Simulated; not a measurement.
# Calculations on C$_{2}$H$_{6}$B

### Relaxation

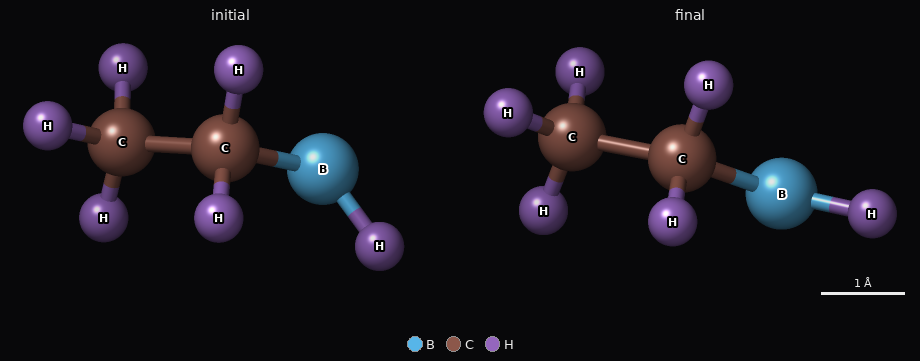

The structure of C2H6B (multiplicity 2) before (left) and after (right) a relaxation, at one scale.

Style: ball-and-stick. Shown from a free direction.

The run was meant to prepare an end point of a later path (torsion) calculation, from a guessed geometry; whether the relaxed structure still is that end point isn't judged here.

Theory: UKS CAM-B3LYP/6-31G*. Set-up: collinear spin; force threshold 0.015 eV/Å; at most 40 steps.

**Describe what moved and what it gained.**

The energy falls by 8.81 kcal/mol in 9 accepted moves (10 points after the start). Largest force component: 2.9 eV/Å at the start, 0.0095 eV/Å at the end. The line search rejected the trial step at point 4 of the run, counted from 0. The largest move after the best rigid fit is that of an H atom, 0.59 Å. Largest moves by element: H 0.59 Å, B 0.30 Å, C 0.16 Å. Near-neighbour distances that change, for instance: C–H 1.170 → 1.095 Å, C–H 1.068 → 1.094 Å, C–H 1.127 → 1.104 Å, C–C 1.508 → 1.531 Å. Among the angles between lasting bonds that change: B–C–C 108.9° → 118.5°, C–B–H 119.2° → 126.6°, H–C–H 113.0° → 107.2°. Among other motions, groups turn about B–C by about 55°.

### Relaxation

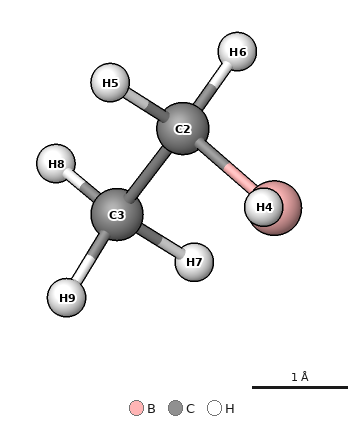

Starting structure of C$_{2}$H$_{6}$B (multiplicity 2). The picture is a ball-and-stick view, seen from a free direction.

The run was meant to prepare an end point of a later path (torsion) calculation, from a guessed geometry; whether the relaxed structure still is that end point isn't judged here.

Theory: UKS CAM-B3LYP/6-31G*.

Input file:
```yaml
crystal:
  periodic: [false, false, false]
  atoms:
    - { symbol: B, position_ang: [-1.3637, 0.7196, -0.3875] }
    - { symbol: C, position_ang: [0.1467, 0.4892, -0.2668] }
    - { symbol: C, position_ang: [0.3888, -0.7073, 0.6188] }
    - { symbol: H, position_ang: [-1.8611, 0.7394, -1.4615] }
    - { symbol: H, position_ang: [0.5763, 0.2961, -1.2927] }
    - { symbol: H, position_ang: [0.6363, 1.4095, 0.1614] }
    - { symbol: H, position_ang: [-0.08013, -0.49106, 1.66919] }
    - { symbol: H, position_ang: [1.42778, -0.88418, 0.78995] }
    - { symbol: H, position_ang: [-0.16797, -1.63914, 0.2282] }
magnetization:
  spin_polarized: true
  initial_magnetization: 1
basis:
  gaussian: { orbitals: "6-31G*" }
hamiltonian:
  xc: cam_b3lyp
relax:
  f_tol: 0.015
  max_steps: 40
```

Run as
```bash
dft run input.yaml --threads 1 --pin off --max-ram 2048MiB --backend cpu --events-out ev --progress --plain --runs-dir out
```

**Predict the outcome.**

Over 9 accepted moves (11 points after the start) the energy falls by 0.384 eV. The largest force component goes from 2.4 to 0.0067 eV/Å. The line search rejected the trial steps at points 4, 7 of the run, counted from 0. The largest move after the best rigid fit is that of H4, 0.62 Å. Largest moves by element: H 0.62 Å, B 0.31 Å, C 0.18 Å. Some distances before and after: C3–H7 1.170 → 1.094 Å, C3–H9 1.154 → 1.094 Å, C3–H8 1.068 → 1.095 Å, C2–H5 1.129 → 1.104 Å. Among the angles between lasting bonds that change: B1–C2–C3 108.9° → 118.6°, C2–B1–H4 119.2° → 126.6°, H8–C3–H9 113.0° → 107.8°. Among other motions, groups turn about B1–C2 by about 55°. Cost: 80 s on 1 thread of AMD EPYC (Zen 3) (shared host), peak memory 0.16 GiB.

History of the run:

| step | E − E(0), eV | largest force component, eV/Å | note |
| --- | --- | --- | --- |
| 0 | 0.0000 | 2.4048 |  |
| 1 | -0.2890 | 0.7998 |  |
| 2 | -0.3162 | 0.1438 |  |
| 3 | -0.3294 | 0.5276 |  |
| 4 | -0.3265 | 0.7832 | rejected |
| 5 | -0.3539 | 0.3670 |  |
| 6 | -0.3721 | 0.2843 |  |
| 7 | -0.3689 | 0.3035 | rejected |
| 8 | -0.3805 | 0.0693 |  |
| 9 | -0.3824 | 0.1668 |  |
| 10 | -0.3835 | 0.0254 |  |
| 11 | -0.3835 | 0.0067 |  |

The structure at the end:

```xyz
9

B    -1.4420    0.5584   -0.6369
C     0.0529    0.3429   -0.3005
C     0.4268   -0.7430    0.7130
H    -1.8918    1.3555   -1.4082
H     0.5668    0.1700   -1.2616
H     0.4363    1.3254    0.0251
H    -0.0419   -0.5524    1.6829
H     1.5090   -0.7977    0.8686
H     0.0870   -1.7269    0.3767
```

The end point in the same view:

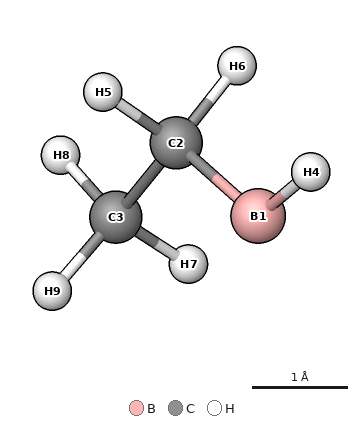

### Path

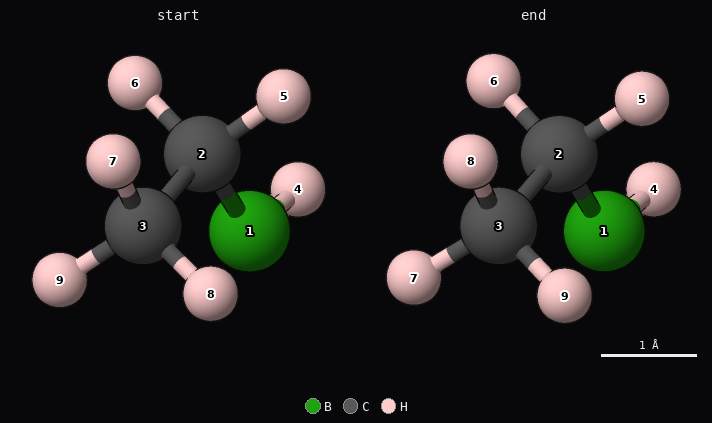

The two relaxed end points of a path for C2H6B (multiplicity 2). The picture is a ball-and-stick view, seen from a free direction.

Computed with an electronic-structure code, UKS CAM-B3LYP/6-31G*.

Run with 7 movable images; climbing image; force threshold 0.05 eV/Å; iteration limit 41.

Start:
```xyz
9

B    -1.4259    0.5193   -0.6189
C     0.0798    0.3511   -0.3068
C     0.5040   -0.7314    0.6899
H    -1.9153    1.3098   -1.3735
H     0.5841    0.2035   -1.2770
H     0.4367    1.3419    0.0230
H     1.5898   -0.7522    0.8288
H     0.1913   -1.7227    0.3489
H     0.0442   -0.5655    1.6685
```

End:
```xyz
9

B    -1.2999    0.9622   -0.2633
C     0.0368    0.2005   -0.4279
C     0.5133   -0.6992    0.7166
H    -1.8081    1.6924   -1.0641
H    -0.0462   -0.3756   -1.3654
H     0.7968    0.9663   -0.6610
H     0.6431   -0.1251    1.6387
H     1.4687   -1.1804    0.4838
H    -0.2161   -1.4872    0.9254
```

> What barrier does the band find between them, and by what path?

The two ends have the same energy, and the highest point, image 4, lies 0.102 eV above the start. The motion is a rotation about the C2–C3 bond by about 120°. No bond forms or breaks between the ends. Among the angles between lasting bonds that change up to the highest image: B1–C2–H6 106.1° → 102.9°. The band is converged. At the top, the vibrational analysis gives one imaginary mode (239i cm⁻¹), as a transition state must have.

Energies of the converged images:

```csv
image,path (Å),E (eV)
0,0.00,0.000
1,0.37,0.015
2,0.74,0.051
3,1.11,0.087
4,1.48,0.102
5,1.84,0.085
6,2.19,0.048
7,2.55,0.014
8,2.91,0.000
```

The geometry at the top of the path:

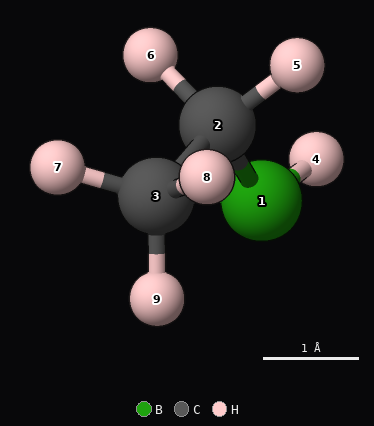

Cost: 7.9 min on 1 thread of AMD EPYC (Zen 3), with other jobs on the host, peak memory 0.16 GiB.
